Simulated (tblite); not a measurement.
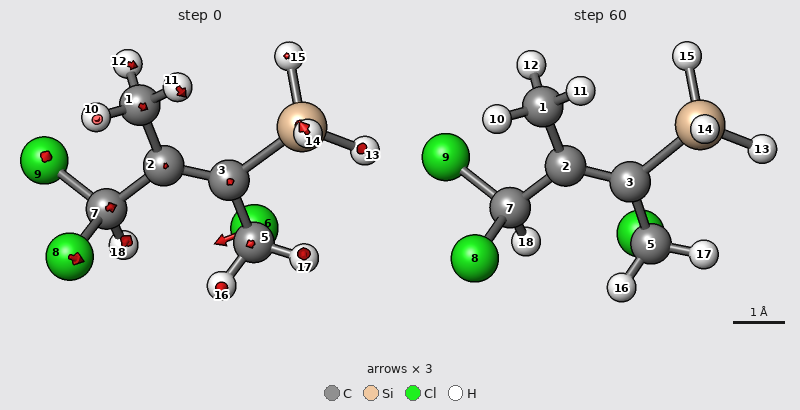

The structure of C5H9Cl3Si before (left) and after (right) a relaxation, at one scale. The red arrows give the displacements, 3 times their true length.

Style: ball-and-stick. Shown at a tilt.

All numbers below come from GFN2-xTB geometry optimisation, gas phase in tblite. 

Q: What changed between the two?

A: The energy falls by 3.71 kcal/mol in 60 geometry steps. The largest move after the best rigid fit is that of a Cl atom, 0.29 Å. By element the largest moves are Cl 0.29 Å, H 0.13 Å, Si 0.09 Å, C 0.09 Å. Some distances before and after: C–C 1.531 → 1.499 Å, H–Si 1.492 → 1.465 Å, C–H 1.099 → 1.086 Å, H–Si 1.474 → 1.462 Å. Among the angles between lasting bonds that change: Si–C–C 110.4° → 116.3°, H–C–H 105.4° → 109.1°, C–C–Si 125.3° → 121.9°.

The GFN2-xTB geometry optimisation behind this (18 atoms in its input) took 1.2 s on one thread of Arm Neoverse N1, with a peak memory of 0.18 GiB. The host was shared, so the time is rough.
